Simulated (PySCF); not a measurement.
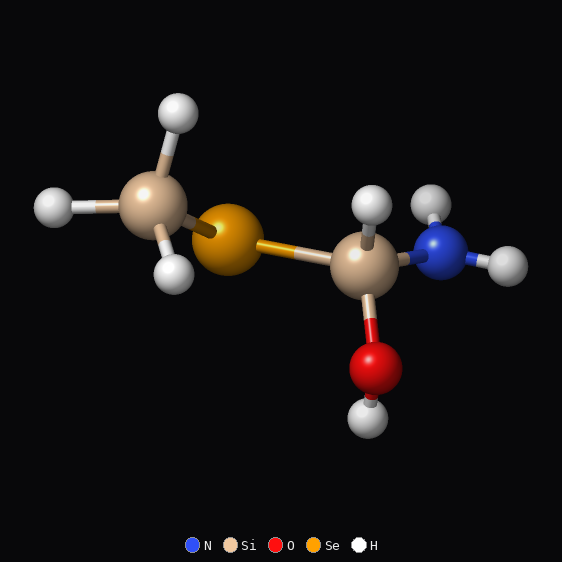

Rendered structure (ball-and-stick style).

Computed geometry: PBE0-D3(BJ)/def2-SVP optimisation. No frequency run is at hand to confirm it as a minimum.

Description:

It has 12 atoms: 7 hydrogen, 1 nitrogen, 1 oxygen, 1 selenium and 2 silicon (H₇NOSeSi₂). Its SMILES string is `N[Si@H](O)[Se][SiH3]`. It has no ring. Among its groups: Si–H bond, Si–O bond, Si–N bond. This geometry has C1 symmetry. Coordination, clear cases only: 2 Si tetrahedral; 1 O bent; 1 Se bent.

Time and hardware: the PBE0-D3(BJ)/def2-SVP geometry optimisation behind this (12 atoms in its input) needed 2.1 min on one thread of Arm Neoverse V2, with a peak memory of 0.55 GiB. The host was shared with other jobs.
